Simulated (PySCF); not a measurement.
**C3H12OSi2 (SMILES C[C@H](CO)[SiH2][SiH3]): density, localisation and related maps**

The calculation's input:

```
{"job": {"kind": "uv", "xc": "CAM-B3LYP", "basis": "def2-SVPD", "nstates": 8, "ntriplets": 3}, "charge": 0, "multiplicity": 1}
C     -1.155773    -2.025840    -0.099457
C     -0.534688    -0.684243     0.261715
C     -1.429533     0.457418    -0.194436
O     -0.722803     1.667877    -0.007073
Si     1.205661    -0.408925    -0.493075
Si     2.137563     1.555520     0.265449
H     -2.149241    -2.130415     0.337908
H     -1.247926    -2.127466    -1.179052
H     -0.534445    -2.839323     0.266103
H     -0.454824    -0.623005     1.351674
H     -1.677670     0.323742    -1.257758
H     -2.372789     0.476221     0.373015
H     -1.255929     2.409601    -0.308195
H      1.015431    -0.475162    -1.954645
H      1.957730    -1.632677    -0.162343
H      3.597727     1.407659     0.382078
H      1.677020     1.970124     1.591119
H      1.935729     2.685211    -0.644668
```

Run with:

```sh
OMP_NUM_THREADS=1 python probes_run.py task.json out
```

Geometry: GFN2-xTB.

Theory: CAM-B3LYP/def2-SVPD, SCF density, gas phase in PySCF.

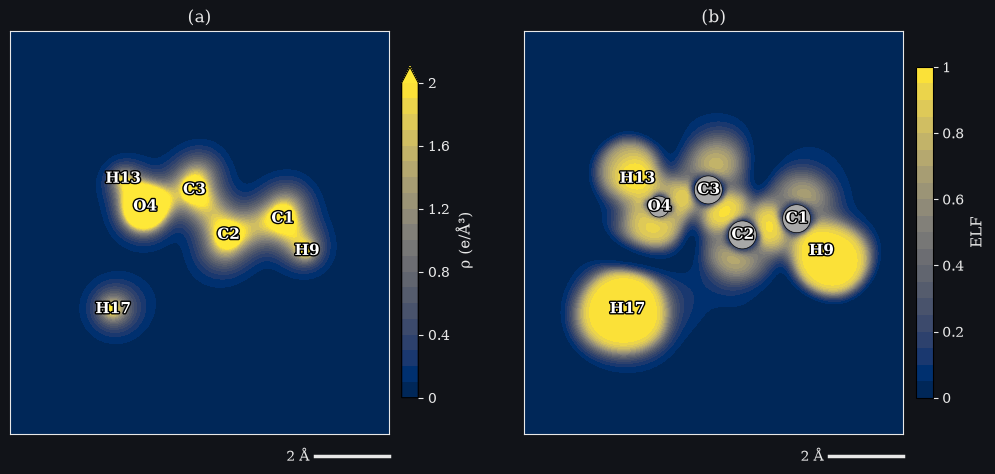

Figure 1. (a) electron density; (b) electron localisation function on the plane of atoms C2, C1 and H9. Grey discs cover the atomic cores in the ELF map.

**Interpret the plot.**

The section cuts through C, O and H sites. C–O (1.41 Å): the density is about 2.1 e/Å³ at the midpoint, with its minimum of 1.7 e/Å³ about 0.5 Å from C; the ELF peaks at about 0.90 between the atoms: a shared but strongly polarised pair. C–C (1.52 Å): the density is about 1.7 e/Å³ at the midpoint; the ELF peaks at about 0.95 between the atoms (a covalent bond). O–H (0.96 Å): the density is about 3.7 e/Å³ at the midpoint; the ELF climbs to about 1 towards the hydrogen, as it does in any bond to H: a covalent bond by its length. C–H (1.09 Å): ρ is about 2 e/Å³ halfway; the ELF climbs to about 1 towards the hydrogen: a covalent bond by its length.

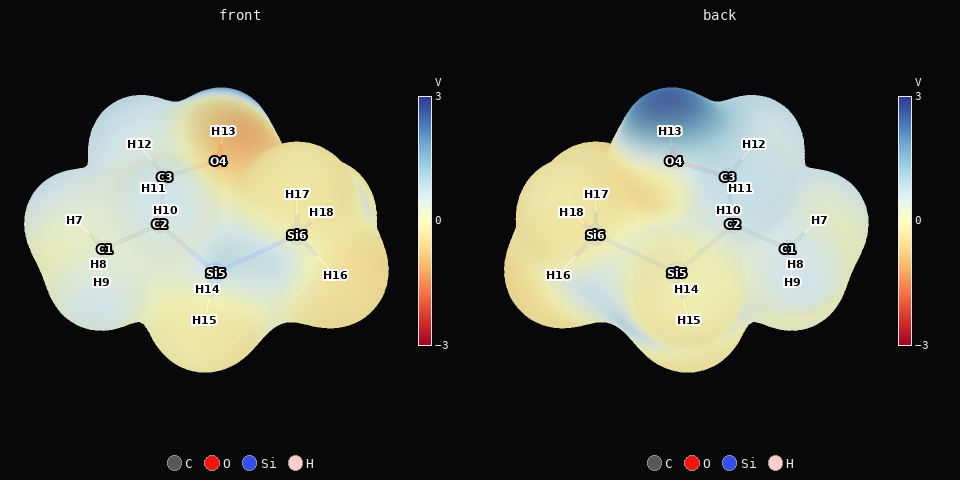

Figure 2. The molecular electrostatic potential painted on the density surface at 0.002 e/bohr³, seen from the front and from behind; the colour scale runs from red (negative) to blue (positive).

**Which sites attract a positive test charge, and which a negative one?**

A positive charge is drawn to the negative regions and a negative charge to the positive ones. The most negative region (about −1.0 V) lies over O4, the most positive (about +2.5 V) over H13. O4 is a likely acceptor of a hydrogen bond.

Cost: the TDDFT CAM-B3LYP/def2-SVPD run behind this (18 atoms in its input) took 71 s (wall time) on one thread of Arm Neoverse V1, with a peak memory of 1.1 GiB. The host was shared with other jobs.
